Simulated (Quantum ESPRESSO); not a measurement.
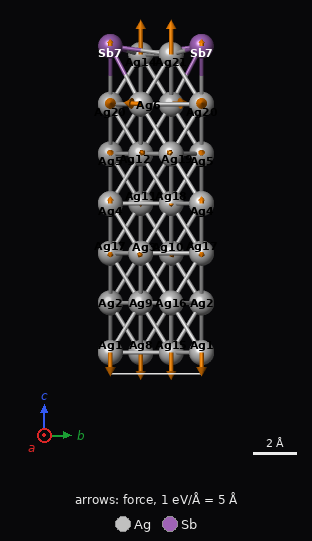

Starting geometry of a slab of composition Ag20Sb with the computed forces as orange arrows. The picture is a ball-and-stick view of the cell of the calculation, outlined in the plane, without the vacuum, seen along the a axis.

The run lets the atoms move in a fixed cell.

These are results of Kohn-Sham DFT of a periodic cell, PBE, GBRV 1.5 PBE in Quantum ESPRESSO, not measurements.

Input file:
```
&CONTROL
  calculation = 'relax'
  prefix = 'pwscf'
  outdir = './tmp'
  pseudo_dir = './pseudo'
  tprnfor = .true.
  disk_io = 'low'
  nstep = 40
  forc_conv_thr = 0.0004
  etot_conv_thr = 1d-05
/
&SYSTEM
  ibrav = 0
  nat = 21
  ntyp = 2
  ecutwfc = 56
  ecutrho = 448
  nbnd = 241
  occupations = 'smearing'
  smearing = 'fd'
  degauss = 0.00367493
/
&ELECTRONS
  conv_thr = 4.2d-09
  electron_maxstep = 120
  mixing_beta = 0.5
/
&IONS
  ion_dynamics = 'bfgs'
/
ATOMIC_SPECIES
Ag   107.8682 ag_pbe_v1.4.uspp.F.UPF
Sb   121.7600 sb_pbe_v1.4.uspp.F.UPF
CELL_PARAMETERS angstrom
   4.3168868991    2.4923558133    0.0000000000
   0.0000000000    4.9847116266    0.0000000000
   0.0000000000    0.0000000000   26.0988935736
ATOMIC_POSITIONS crystal
Ag     0.0000000000    0.0000000000    0.2298948031
Ag     0.3333333333    0.0000000000    0.3199298688
Ag     0.0000000000    0.3333333333    0.4099649344
Ag     0.0000000000    0.0000000000    0.5000000000
Ag     0.3333333333    0.0000000000    0.5900350656
Ag     0.0000000000    0.3333333333    0.6800701312
Sb     0.0000000000    0.0000000000    0.7854315171
Ag     0.3333333333    0.3333333333    0.2298948031
Ag     0.6666666667    0.3333333333    0.3199298688
Ag     0.3333333333    0.6666666667    0.4099649344
Ag     0.3333333333    0.3333333333    0.5000000000
Ag     0.6666666667    0.3333333333    0.5900350656
Ag     0.3333333333    0.6666666667    0.6800701312
Ag     0.3333333333    0.3333333333    0.7701051969
Ag     0.6666666667    0.6666666667    0.2298948031
Ag     0.0000000000    0.6666666667    0.3199298688
Ag     0.6666666667    0.0000000000    0.4099649344
Ag     0.6666666667    0.6666666667    0.5000000000
Ag     0.0000000000    0.6666666667    0.5900350656
Ag     0.6666666667    0.0000000000    0.6800701312
Ag     0.6666666667    0.6666666667    0.7701051969
K_POINTS automatic
7 7 1 0 0 0
```

Launched with:
```bash
OMP_NUM_THREADS=1 mpirun -n 8 pw.x -nk 2 -in pw.in > pw.out
```

Question: Is this structure relaxed? If not, where do the atoms go?

Answer: It isn't relaxed: the largest force vector, on Ag atoms, is 0.33 eV/Å. The final displacements follow the starting forces only in part (cosine between the two patterns 0.77). The energy falls by 0.214 eV per cell of the calculation in 20 geometry steps. Largest force component: 0.33 eV/Å at the start, 0.0088 eV/Å at the end. The largest moves relative to the layer's centre, 0.35 Å, are those of Ag atoms. Largest moves by element: Ag 0.35 Å, Sb 0.06 Å. The lattice vectors keep their values. Among the contacts that change: Ag–Ag 2.878 → 3.029 Å, Ag–Sb 3.213 → 3.109 Å, Ag–Ag 2.878 → 2.977 Å, Ag–Ag 2.878 → 2.955 Å.

Run time: the PBE relaxation behind this (21 atoms in its input) took 2.4 h of wall time on 8 MPI ranks of Arm Neoverse V2. The host was shared, so the time is rough. Quantum ESPRESSO was version 7.5.
